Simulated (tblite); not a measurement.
## Run report: SiH₂SF₂, property calculation

- system: SiH₂SF₂, multiplicity 3, SMILES F[SiH](F)S
- method: IPEA1-xTB, U-SCC (tblite 0.8.0)

The geometry is that of the parent species in another charge or spin state.

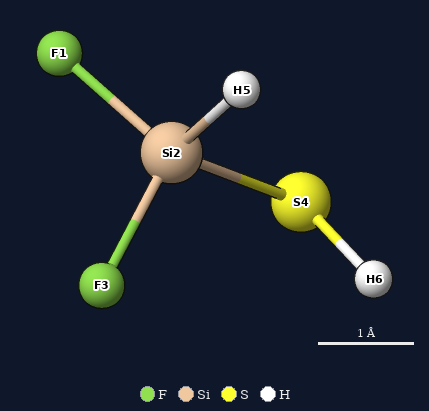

The structure (ball-and-stick view, seen at a tilt; atoms are numbered from 1 in the order of the input). Bond lengths as drawn: F–Si 1.69 Å, H–S 1.41 Å, H–Si 1.47 Å and S–Si 2.15 Å.

## The input (run.py)
```python
"""IPEA1-xTB solvation energies"""
import json
import numpy as np
from tblite.interface import Calculator
from rdkit import Chem
from rdkit.Chem import AllChem

m = Chem.AddHs(Chem.MolFromSmiles('F[SiH](F)S'))
AllChem.EmbedMolecule(m, randomSeed=1225)
AllChem.UFFOptimizeMolecule(m, maxIters=200)
symbols = [a.GetSymbol() for a in m.GetAtoms()]
numbers = np.array([a.GetAtomicNum() for a in m.GetAtoms()])
positions = m.GetConformer().GetPositions() / 0.52917721

def energy(solvent=None):
    tb = Calculator("IPEA1-xTB", numbers, positions, charge=0, uhf=2)
    tb.set("verbosity", 0)
    tb.add("spin-polarization", 1.0)
    if solvent:
        tb.add("gbsa-solvation", solvent)
    return tb.singlepoint()

wfn = energy()
solvents = ["ether", "thf", "acetonitrile", "water", "dmso", "acetone"]
runs = [energy(s) for s in solvents]
print(f"gas phase: E = {wfn.get('energy'):.8f} Eh, dipole {np.linalg.norm(wfn.get('dipole')) * 2.541746:.3f} D")
print("solvent          dG(solv)/eV   dipole/D")
for s, x in zip(solvents, runs):
    print(f"{s:<14} {(x.get('energy') - wfn.get('energy')) * 27.211386:12.4f} {np.linalg.norm(x.get('dipole')) * 2.541746:12.3f}")
out = {k: np.asarray(wfn.get(k)).tolist() for k in ("energy", "gradient", "charges", "dipole", "orbital-energies", "orbital-occupations")}
out.update(symbols=symbols, positions=(positions * 0.529177210903).tolist(), state_energies=[float(x.get("energy")) for x in runs], state_dipoles=[float(np.linalg.norm(x.get("dipole"))) for x in runs])
json.dump(out, open("results.json", "w"))
```

Launched with:
```bash
python run.py
```

## Output
```
gas phase: E = -17.55477777 Eh, dipole 2.651 D
solvent          dG(solv)/eV   dipole/D
ether               -0.1363        3.148
thf                 -0.1411        3.162
acetonitrile        -0.1161        3.326
water                0.0310        3.375
dmso                -0.1169        3.332
acetone             -0.1423        3.291
```

## Results in brief

| quantity | value |
| --- | --- |
| outcome | converged |
| total energy | −17.554778 hartree |
| basis functions | 32 |
| largest force | 2.570 eV/Å |
| dipole moment | 2.65 D |
| hardware | 1 thread of Intel Xeon (Granite Rapids), 64 GiB of memory available, shared host |
| peak memory | 0.11 GiB |

Cost: the tblite run behind this (6 atoms in its input) took 0.2 s on one thread of Intel Xeon 6975P-C (Granite Rapids). The machine was shared, so the time is rough.
